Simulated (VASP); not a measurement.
# Which face does V expose?

Which face of V is cheapest, and which holds its electrons hardest?

Main program and level: VASP 6.6.1; PBEsol, no spin polarisation; plane waves and PAW (V).

### Step 1. Starting point

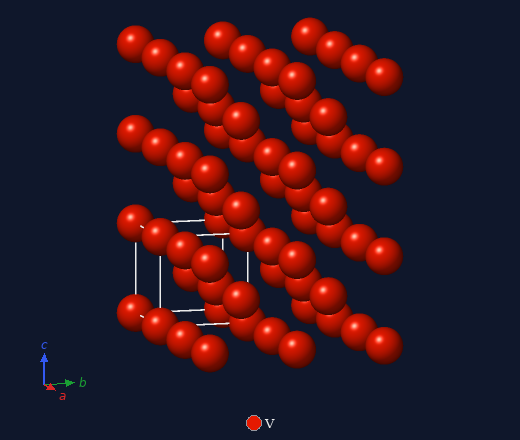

The cell as given, slightly off an axis (vanadium red). 3×2×3 cells are drawn. This picture shows the conventional cell, with its axes. Some periodic images of atoms are drawn too.

Structure file:

```xyz
1
Lattice="-1.5100 1.5100 1.5100 1.5100 -1.5100 1.5100 1.5100 1.5100 -1.5100" Properties=species:S:1:pos:R:3 pbc="T T T"
V     0.0000    0.0000    0.0000
```

### Step 2. The bulk reference, job relaxation, k-mesh 18×18×18

The bulk crystal is relaxed first, so that the slabs are cut at this functional's lattice.

Input file INCAR:

```
SYSTEM = V
PREC = Accurate
ENCUT = 420
EDIFF = 1E-06
NELM = 120
ISMEAR = 1
SIGMA = 0.15
LREAL = .FALSE.
ALGO = Normal
GGA = PS
NBANDS = 8
LASPH = .TRUE.
LORBIT = 11
LWAVE = .FALSE.
LCHARG = .FALSE.
KPAR = 4
IBRION = 2
NSW = 30
ISIF = 3
EDIFFG = -0.01
POTIM = 0.4
```

Input file POSCAR:

```
V
1.0
   -1.5100000000      1.5100000000      1.5100000000
    1.5100000000     -1.5100000000      1.5100000000
    1.5100000000      1.5100000000     -1.5100000000
V
1
Direct
    0.0000000000      0.0000000000      0.0000000000
```

Input file KPOINTS:

```
Automatic mesh
0
Gamma
18 18 18
0 0 0
```

The projector-augmented-wave data sets are V (PBE family, release 64).

Run with:

```console
mpirun -np 4 vasp_std
```

The program printed:

```text
[banner, memory and clock lines left out]
running    4 mpi-ranks, on    1 nodes
 distrk:  each k-point on    1 cores,    4 groups
 distr:  one band on    1 cores,    1 groups

 POSCAR found type information on POSCAR V
 POSCAR found :  1 types and       1 ions
|                                                                             |
|               ----> ADVICE to this user running VASP <----                  |
|                                                                             |
|     You enforced a specific xc type in the INCAR file but a different       |
|     [... a line on the potential file left out ...]
|     I HOPE YOU KNOW WHAT YOU ARE DOING!                                     |
|                                                                             |

 LDA part: xc-table for (Slater+PW92), standard interpolation
 POSCAR, INCAR and KPOINTS ok, starting setup
 FFT: planning ... GRIDC
 FFT: planning ... GRID_SOFT
 FFT: planning ... GRID
 WAVECAR not read
 entering main loop
       N       E                     dE             d eps       ncg     rms          rms(c)
DAV:   1    -0.167882060586E+01   -0.16788E+01   -0.18813E+03  3200   0.505E+02
DAV:   2    -0.111136559981E+02   -0.94348E+01   -0.87327E+01  3192   0.598E+01
DAV:   3    -0.111677323416E+02   -0.54076E-01   -0.54037E-01  4016   0.659E+00
DAV:   4    -0.111680417038E+02   -0.30936E-03   -0.30936E-03  3536   0.410E-01
DAV:   5    -0.111680452473E+02   -0.35436E-05   -0.35434E-05  4064   0.356E-02    0.123E+01
DAV:   6    -0.962859031686E+01    0.15395E+01   -0.53573E+00  3360   0.341E+01    0.191E+00
DAV:   7    -0.957278855541E+01    0.55802E-01   -0.14785E-01  4000   0.486E+00    0.131E+00
DAV:   8    -0.956103939663E+01    0.11749E-01   -0.65284E-03  3272   0.120E+00    0.235E-01
DAV:   9    -0.956050697918E+01    0.53242E-03   -0.11173E-03  4488   0.249E-01    0.676E-02
DAV:  10    -0.956046889504E+01    0.38084E-04   -0.23212E-05  4448   0.542E-02    0.684E-03
DAV:  11    -0.956046672087E+01    0.21742E-05   -0.20145E-06  1744   0.166E-02    0.535E-04
DAV:  12    -0.956046682359E+01   -0.10272E-06   -0.70976E-08  1616   0.280E-03
   1 F= -.95604668E+01 E0= -.95605623E+01  d E =-.956047E+01
 curvature:   0.00 expect dE= 0.000E+00 dE for cont linesearch  0.000E+00
 trial: gam= 0.00000 g(F)=  0.393E-63 g(S)=  0.160E+00 ort = 0.000E+00 (trialstep = 0.100E+01)
 search vector abs. value=  0.160E+00
 bond charge predicted
       N       E                     dE             d eps       ncg     rms          rms(c)
DAV:   1    -0.973443099276E+01   -0.17396E+00   -0.10128E+01  3120   0.491E+01    0.515E+00
DAV:   2    -0.959166310821E+01    0.14277E+00   -0.41011E-01  3680   0.957E+00    0.110E+00
DAV:   3    -0.957781172814E+01    0.13851E-01   -0.21943E-02  4400   0.175E+00    0.243E-01
DAV:   4    -0.957562917873E+01    0.21825E-02   -0.34829E-03  3248   0.622E-01    0.108E-01
DAV:   5    -0.957571387398E+01   -0.84695E-04   -0.78693E-05  3888   0.705E-02    0.274E-02
DAV:   6    -0.957570597780E+01    0.78962E-05   -0.13806E-06  2528   0.100E-02    0.468E-04
DAV:   7    -0.957570604518E+01   -0.67378E-07   -0.36999E-08  1568   0.177E-03
   2 F= -.95757060E+01 E0= -.95756385E+01  d E =-.152392E-01
 trial-energy change:   -0.015239  1 .order   -0.008180   -0.159691    0.143331
 step:   0.5614(harm=  0.5270)  dis= 0.00000  next Energy=    -9.606542 (dE=-0.461E-01)
 bond charge predicted
       N       E                     dE             d eps       ncg     rms          rms(c)
DAV:   1    -0.963667086089E+01   -0.60965E-01   -0.20293E+00  3120   0.233E+01    0.217E+00
DAV:   2    -0.961038164955E+01    0.26289E-01   -0.87346E-02  3800   0.419E+00    0.595E-01
DAV:   3    -0.960788193072E+01    0.24997E-02   -0.28879E-03  4520   0.539E-01    0.205E-01
DAV:   4    -0.960743560144E+01    0.44633E-03   -0.10967E-03  3248   0.359E-01    0.233E-02
DAV:   5    -0.960740469993E+01    0.30902E-04   -0.13536E-05  3376   0.468E-02    0.313E-03
DAV:   6    -0.960740464216E+01    0.57763E-07   -0.36441E-07  2336   0.376E-03
   3 F= -.96074046E+01 E0= -.96073325E+01  d E =-.469378E-01
 curvature:  -0.26 expect dE=-0.177E-05 dE for cont linesearch -0.177E-05
 trial: gam=-0.00645 g(F)=  0.469E-64 g(S)=  0.674E-05 ort = 0.104E-02 (trialstep = 0.912E+00)
 search vector abs. value=  0.384E-09
 reached required accuracy - stopping structural energy minimisation
```

The job ended after 13 s (4 MPI ranks of AMD EPYC 7R43, shared host; peak memory 0.45 GiB).

Lines that name or quote the potential files are left out of all logs, and their timing lines are given in words.

From OUTCAR (step 2):

```text
ion  position               nearest neighbor table
   1  0.000  0.000  0.000-

  LATTYP: Found a body centered cubic cell.
 ALAT       =     3.0200000000

 Subroutine GETGRP returns: Found 48 space group operations
 (whereof 48 operations were pure point group operations)

The static configuration has the point symmetry O_h .

 Found    195 irreducible k-points:

   k-points           NKPTS =    195   k-points in BZ     NKDIM =    195   number of bands    NBANDS=      8

   dimension x,y,z NGX =    18 NGY =   18 NGZ =   18
   dimension x,y,z NGXF=    36 NGYF=   36 NGZF=   36

   ENCUT  =  420.0 eV  30.87 Ry    5.56 a.u.   4.37  4.37  4.37*2*pi/ulx,y,z

   NELECT =       5.0000    total number of electrons

 k-points in reciprocal lattice and weights: Automatic mesh
   0.00000000  0.00000000  0.00000000       0.000
   0.05555556  0.00000000  0.00000000       0.002
   0.11111111  0.00000000  0.00000000       0.002
   0.16666667  0.00000000  0.00000000       0.002
   0.22222222  0.00000000  0.00000000       0.002
   0.27777778  0.00000000  0.00000000       0.002
   0.33333333  0.00000000  0.00000000       0.002
   0.38888889  0.00000000  0.00000000       0.002
   0.44444444  0.00000000  0.00000000       0.002
[...]
0.50000000  0.50000000  0.44444444       0.002
   0.50000000  0.50000000  0.50000000       0.000

 average (electrostatic) potential at core
       1 -38.4507

 E-fermi :   6.5243

 k-point     1 :       0.0000    0.0000    0.0000
  band No.  band energies     occupation
      1      -0.1511      2.00000
      2       6.9326     -0.00081
      3       6.9326     -0.00081
      4       6.9326     -0.00081
      5       9.0644     -0.00000
      6       9.0644     -0.00000
    ...

 k-point     2 :       0.0556    0.0000    0.0000
  band No.  band energies     occupation
      1      -0.0199      2.00000
      2       6.8751     -0.00462
      3       6.9214     -0.00117
      4       7.0291     -0.00002
      5       8.9972     -0.00000
      6       9.0683     -0.00000
    ...

 k-point     3 :       0.1111    0.0000    0.0000
  band No.  band energies     occupation
      1       0.3621      2.00000
      2       6.7129     -0.07061
      3       6.8692     -0.00541
      4       7.3123     -0.00000
      5       8.8424     -0.00000
      6       9.0822     -0.00000
    ...

  Total       -0.0076289     -0.0076289     -0.0076289      0.0000000      0.0000000     -0.0000000
  in kB       -0.9588824     -0.9588824     -0.9588824      0.0000000      0.0000000     -0.0000000
  external PRESSURE =      -0.9588824 kB  Pullay stress =       0.0000000 kB

  energy-cutoff  :      420.00
  volume of cell :       12.75
      direct lattice vectors                 reciprocal lattice vectors
    -1.471576358  1.471576358  1.471576358     0.000000000  0.339771700  0.339771700
     1.471576358 -1.471576358  1.471576358     0.339771700  0.000000000  0.339771700
     1.471576358  1.471576358 -1.471576358     0.339771700  0.339771700  0.000000000

 POSITION                                       TOTAL-FORCE (eV/Angst)
 -----------------------------------------------------------------------------------
      0.00000      0.00000      0.00000         0.000000      0.000000      0.000000
 -----------------------------------------------------------------------------------
    total drift:                                0.000000     -0.000000      0.000000

  FREE ENERGIE OF THE ION-ELECTRON SYSTEM (eV)
  ---------------------------------------------------
  free  energy   TOTEN  =        -9.6074046422 eV

  energy  without entropy=       -9.6071883238  energy(sigma->0) =       -9.60733254

 reached required accuracy - stopping structural energy minimisation

 total charge
# of ion       s       p       d       tot
------------------------------------------
    1        0.609   0.695   3.644   4.948

[... 3 further parts left out ...]
```

CONTCAR:

```
V
   1.00000000000000
    -1.4715763576246350    1.4715763576246350    1.4715763576246350
     1.4715763576246350   -1.4715763576246350    1.4715763576246350
     1.4715763576246350    1.4715763576246350   -1.4715763576246350
  V
     1
Direct
     0.0000000000000000    0.0000000000000000    0.0000000000000000
```

Its electron count is odd, so without a moment it is a metal by construction. The PAW data sets were made with PBE, which is usual practice but a small mismatch for other functionals. The data set V keeps the semicore shell frozen, which is cheaper and a little less accurate. The run keeps the 48 symmetry operations of its start, so it cannot find a distortion of lower symmetry.

Relaxation path:

| step | energy less that of the first step (eV) | largest force (eV/Å) | pressure (GPa) | volume (Å³) |
| --- | --- | --- | --- | --- |
| 1 | 0.0000 | 0.0000 | -13.66 | 13.77 |
| 2 | -0.0152 | 0.0000 | 14.09 | 11.98 |
| 3 | -0.0469 | 0.0000 | -0.10 | 12.75 |

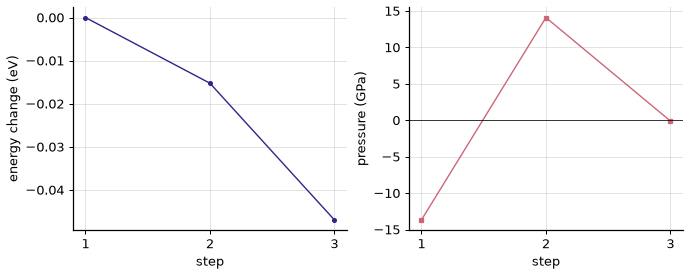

Energy and pressure along the relaxation.

| conventional cell, symmetrised | before | after | change |
| --- | --- | --- | --- |
| a (Å) | 3.020 | 2.943 | -2.5 % |
| b (Å) | 3.020 | 2.943 | -2.5 % |
| c (Å) | 3.020 | 2.943 | -2.5 % |
| volume (Å³/atom) | 13.77 | 12.75 | -7.4 % |

The relaxed structure:

```xyz
1
Lattice="-1.4716 1.4716 1.4716 1.4716 -1.4716 1.4716 1.4716 1.4716 -1.4716" Properties=species:S:1:pos:R:3 pbc="T T T"
V     0.0000    0.0000    0.0000
```

This step gave:

```
electronic cycles       : 25
electrons               : 5
free energy (TOTEN)     : -9.607 eV
energy at zero smearing : -9.607 eV
Fermi energy            : 6.524 eV
metallic                : yes
```

The run ended after 3 ionic steps, 0.047 eV below its first step, once forces and stress met EDIFFG = -0.01.

Energy at zero smearing: -9.60733 eV.

### Step 3. The bulk reference, job self-consistent run, k-mesh 22×22×22

Input file INCAR:

```
SYSTEM = V
PREC = Normal
ENCUT = 320
EDIFF = 1E-06
NELM = 120
ISMEAR = 1
SIGMA = 0.15
LREAL = .FALSE.
ALGO = Fast
GGA = PS
NBANDS = 8
LASPH = .TRUE.
LORBIT = 11
LWAVE = .FALSE.
LCHARG = .FALSE.
KPAR = 4
```

Input file POSCAR:

```
V
1.0
   -1.4715763576      1.4715763576      1.4715763576
    1.4715763576     -1.4715763576      1.4715763576
    1.4715763576      1.4715763576     -1.4715763576
V
1
Direct
    0.0000000000      0.0000000000      0.0000000000
```

Input file KPOINTS:

```
Automatic mesh
0
Gamma
22 22 22
0 0 0
```

Run with:

```console
mpirun -np 4 vasp_std
```

The program printed:

```text
[banner, memory and clock lines left out]
running    4 mpi-ranks, on    1 nodes
 distrk:  each k-point on    1 cores,    4 groups
 distr:  one band on    1 cores,    1 groups

 POSCAR found type information on POSCAR V
 POSCAR found :  1 types and       1 ions
 [... a notice as in an earlier step ...]

 LDA part: xc-table for (Slater+PW92), standard interpolation
 POSCAR, INCAR and KPOINTS ok, starting setup
 FFT: planning ... GRIDC
 FFT: planning ... GRID_SOFT
 FFT: planning ... GRID
 WAVECAR not read
 entering main loop
       N       E                     dE             d eps       ncg     rms          rms(c)
DAV:   1    -0.362853976331E+01   -0.36285E+01   -0.16400E+03  5384   0.421E+02
DAV:   2    -0.110065929402E+02   -0.73781E+01   -0.70404E+01  5464   0.550E+01
DAV:   3    -0.110460578351E+02   -0.39465E-01   -0.39433E-01  6656   0.560E+00
DAV:   4    -0.110462596315E+02   -0.20180E-03   -0.20179E-03  5944   0.325E-01
DAV:   5    -0.110462614686E+02   -0.18371E-05   -0.18370E-05  6776   0.250E-02    0.135E+01
RMM:   6    -0.968144526785E+01    0.13648E+01   -0.13285E+00  5902   0.166E+01    0.186E+00
RMM:   7    -0.961541944846E+01    0.66026E-01   -0.18176E-01  5791   0.387E+00    0.123E+00
RMM:   8    -0.960530001850E+01    0.10119E-01   -0.42936E-02  5981   0.226E+00    0.203E-01
RMM:   9    -0.960636747237E+01   -0.10675E-02   -0.10919E-02  6312   0.779E-01    0.164E-01
RMM:  10    -0.960634998924E+01    0.17483E-04   -0.32857E-03  5935   0.896E-01    0.168E-01
RMM:  11    -0.960626052180E+01    0.89467E-04   -0.56377E-04  6202   0.183E-01    0.772E-02
RMM:  12    -0.960623103489E+01    0.29487E-04   -0.92382E-05  5998   0.882E-02    0.247E-02
RMM:  13    -0.960622624680E+01    0.47881E-05   -0.18923E-05  6092   0.439E-02    0.458E-03
RMM:  14    -0.960622633707E+01   -0.90269E-07   -0.61167E-06  5050   0.213E-02
   1 F= -.96062263E+01 E0= -.96062258E+01  d E =-.172093E-05
```

It took 7.2 s on 4 MPI ranks; peak memory 0.35 GiB; 25 s of CPU time.

From OUTCAR (step 3):

```text
  LATTYP: Found a body centered cubic cell.
 ALAT       =     2.9431527152

The static configuration has the point symmetry O_h .

 Found    328 irreducible k-points:

   k-points           NKPTS =    328   k-points in BZ     NKDIM =    328   number of bands    NBANDS=      8

   dimension x,y,z NGX =    12 NGY =   12 NGZ =   12
   dimension x,y,z NGXF=    24 NGYF=   24 NGZF=   24

   ENCUT  =  320.0 eV  23.52 Ry    4.85 a.u.   3.72  3.72  3.72*2*pi/ulx,y,z

   NELECT =       5.0000    total number of electrons

 E-fermi :   6.5315

 k-point     1 :       0.0000    0.0000    0.0000
  band No.  band energies     occupation
      1      -0.1508      2.00000
      2       6.9327     -0.00103
      3       6.9327     -0.00103
      4       6.9327     -0.00103
      5       9.0646     -0.00000
      6       9.0646     -0.00000
    ...

 k-point     2 :       0.0455    0.0000    0.0000
  band No.  band energies     occupation
      1      -0.0628      2.00000
      2       6.8940     -0.00333
      3       6.9256     -0.00129
      4       6.9974     -0.00010
      5       9.0188     -0.00000
      6       9.0673     -0.00000
    ...

  Total       -0.0079795     -0.0079795     -0.0079795      0.0000000      0.0000000      0.0000000
  in kB       -1.0029468     -1.0029468     -1.0029468      0.0000000      0.0000000      0.0000000
  external PRESSURE =      -1.0029468 kB  Pullay stress =       0.0000000 kB

  energy-cutoff  :      320.00
  volume of cell :       12.75
      direct lattice vectors                 reciprocal lattice vectors
    -1.471576358  1.471576358  1.471576358     0.000000000  0.339771700  0.339771700
     1.471576358 -1.471576358  1.471576358     0.339771700  0.000000000  0.339771700
     1.471576358  1.471576358 -1.471576358     0.339771700  0.339771700  0.000000000

 POSITION                                       TOTAL-FORCE (eV/Angst)
 -----------------------------------------------------------------------------------
      0.00000      0.00000      0.00000         0.000000     -0.000000      0.000000
 -----------------------------------------------------------------------------------
    total drift:                               -0.000000      0.000000      0.000000

  FREE ENERGIE OF THE ION-ELECTRON SYSTEM (eV)
  ---------------------------------------------------
  free  energy   TOTEN  =        -9.6062263371 eV

  energy  without entropy=       -9.6062246161  energy(sigma->0) =       -9.60622576

 total charge
# of ion       s       p       d       tot
------------------------------------------
    1        0.608   0.696   3.643   4.947

[... 3 parts as in an earlier step ...]

[... 5 further parts left out ...]
```

This step gave:

| Item | Value |
| --- | --- |
| electronic cycles | 14 |
| free energy (TOTEN) | -9.606 eV |
| Fermi energy | 6.532 eV |

Energy at zero smearing: -9.60623 eV.

The run ends at a pressure of -0.10 GPa.

(Continued in part 2 of 6.)

[Lines on the potential files, build, host, timing and source positions are cut from VASP's logs without a mark.]

[Logs are printed without paths, hosts, clocks, repeated set-up lines and the standing remarks that a program may print on its own settings, such as how far it seeks lower states.]

[Hosts, paths, dates, database ids (printed as entryN), source tags and the programs' standing remarks are cut or masked in the printed files.]

[Runs that stopped without an error message from VASP are left out.]

[In band tables of VASP the shares of atoms and orbitals are scaled to a sum of 1 inside the atoms' spheres.]
